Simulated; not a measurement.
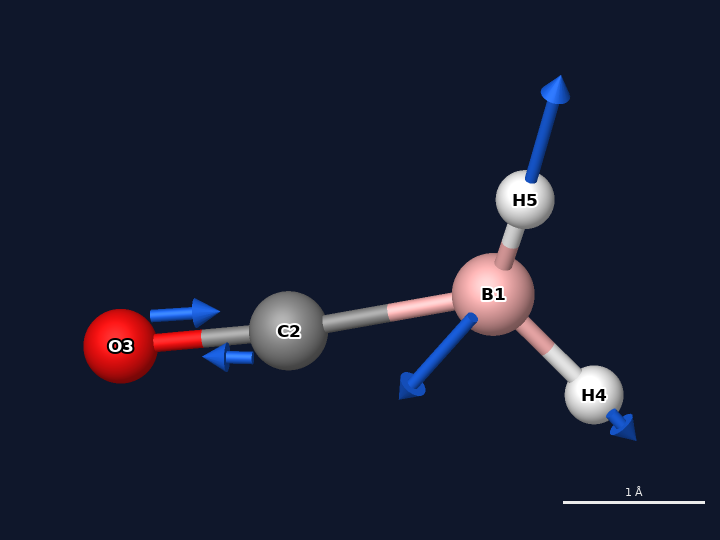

Arrows show the forces on the atoms, 0.07 Å of arrow for 1 eV/Å; forces under a tenth of the largest aren't drawn. Charge 0, doublet. Level of theory: B97M-V/def2-TZVPP.

### Which bond do the forces act along most?

B1–H5, now 0.910 Å: the forces push its atoms apart, so a first step downhill lengthens it.

List the force components in the frame of the picture (x right, y up, z towards the viewer), in eV/Å.

```json
{"atom": "B1", "Fx": "−7.52", "Fy": "−8.39", "Fz": "−7.81"}
{"atom": "C2", "Fx": "−5.19", "Fy": "0.14", "Fz": "−1.09"}
{"atom": "O3", "Fx": "7.03", "Fy": "0.46", "Fz": "1.70"}
{"atom": "H4", "Fx": "2.62", "Fy": "−2.85", "Fz": "−1.47"}
{"atom": "H5", "Fx": "3.07", "Fy": "10.64", "Fz": "8.68"}
```

The B97M-V/def2-TZVPP run behind this (5 atoms in its input) took 2.6 s of wall time on 4 threads (processor not recorded). The program was a development build.
